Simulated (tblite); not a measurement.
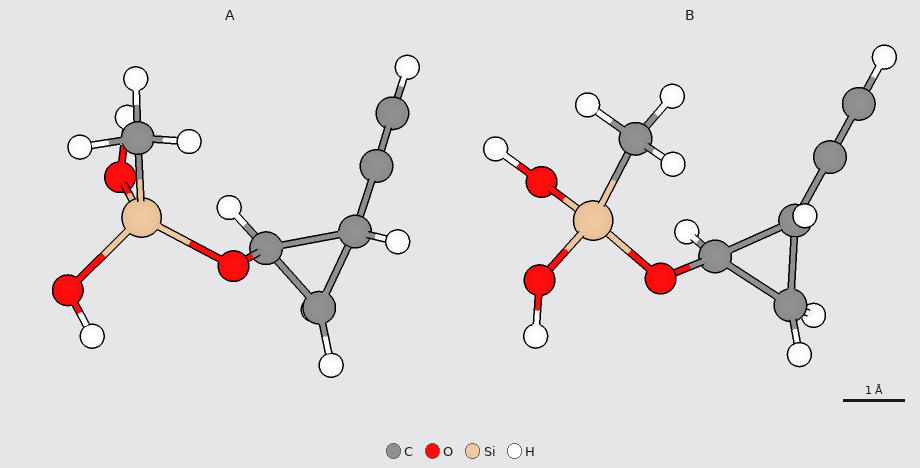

Two geometries of C$_{6}$H$_{10}$O$_{3}$Si, drawn at one scale. One is the start of a relaxation, the other its converged end. The picture is a ball-and-stick view, seen from a free direction.

These are results of tblite 0.8.0, GFN2-xTB geometry optimisation, gas phase, not measurements. 

### Which one is relaxed?

Structure B is the relaxed one. Over 148 geometry steps the energy falls by 121.5 kJ/mol. The atom that moves furthest after the best rigid fit is an H atom (1.65 Å). By element the largest moves are H 1.65 Å, O 0.91 Å, C 0.69 Å, Si 0.18 Å. Some distances before and after: O–Si 1.740 → 1.625 Å, O–Si 1.724 → 1.629 Å, C–C 1.481 → 1.425 Å, C–H 1.130 → 1.079 Å. Bond angles that change, for instance: C–O–Si 107.0° → 126.5°, Si–O–H 109.1° → 119.6°, Si–O–H 112.1° → 120.2°. Among other motions, torsion angles change about O–Si by about 80°, C–O by about 55°, O–Si by about 55°.

Cost: the GFN2-xTB geometry optimisation behind this (20 atoms in its input) took 1.5 s (wall time) on one thread of Arm Neoverse V1, with a peak memory of 0.18 GiB. The host was shared, so the time is rough.
